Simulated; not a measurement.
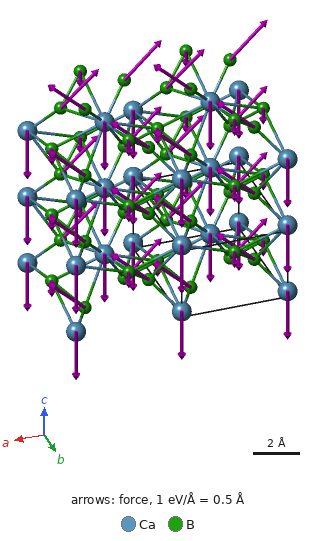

Starting geometry of solid CaB₃ (built on the random type) (coarse preliminary run) with the computed forces as purple arrows. The picture is a ball-and-stick view of the cell of the calculation, repeated 2 × 1 × 3 with one cell outlined, seen from a free direction.

Case: random cell with space group Pnn2 (No. 34).

All numbers below come from DFT PBE, scalar-relativistic, plane waves, PAW. (plane-wave cutoff 420 eV; k-point mesh 4 × 4 × 6; occupations gaussian; smearing width 0.1 eV; no spin polarisation; cell and atoms relaxed; force threshold 0.04 eV/Å; at most 70 steps)

> Is this structure relaxed? If not, where do the atoms go?

It isn't relaxed: the largest force vector, on Ca atoms, is 5.05 eV/Å. The final displacements follow the starting forces only in part (cosine between the two patterns 0.37). The largest moves relative to the cell, 1.07 Å, are those of B atoms. Largest moves by element: B 1.07 Å, Ca 0.32 Å. Cell: a 5.007 → 6.001 Å (+19.9 %), b 6.255 → 5.823 Å (−6.9 %), c 3.436 → 3.040 Å (−11.5 %). Volume −1.3 %. Among the contacts that change: B–B 3.053 → 1.616 Å, B–Ca 4.203 → 3.022 Å, B–B 2.753 → 1.721 Å, B–Ca 4.057 → 3.284 Å. New near contacts form: B–B (3.05 → 1.62 Å). Bond angles that change, for instance: B–B–B 106.2° → 56.0°, Ca–B–Ca 141.8° → 180.0°, Ca–B–Ca 136.9° → 102.7°. The space group (tolerance 0.01 Å) goes from Pnn2 (No. 34) to Immm (No. 71). Over 13 accepted moves (16 points after the start) the energy falls by 1883 meV per atom. Largest force component: 5 eV/Å at the start, 0.0019 eV/Å at the end. The pressure goes from 8.61 to 0.02 GPa. The line search rejected the trial step at point 7 of the run, counted from 0. The SCF was repeated twice at an unchanged geometry on a basis and grid sized afresh for the cell, which shifted the energy by 4.8 meV per atom at most.

Cost: the PBE cell relaxation behind this (8 atoms in its input) needed 83 s of wall time on one thread of Intel Xeon 6975P-C (Granite Rapids), with a peak memory of 0.42 GiB. The command was `dft run input.yaml --threads 1 --pin off --max-ram 2560MiB --backend cpu --events-out ev --progress --plain --runs-dir out`. The host was shared, so the time is rough. The program was a development build.
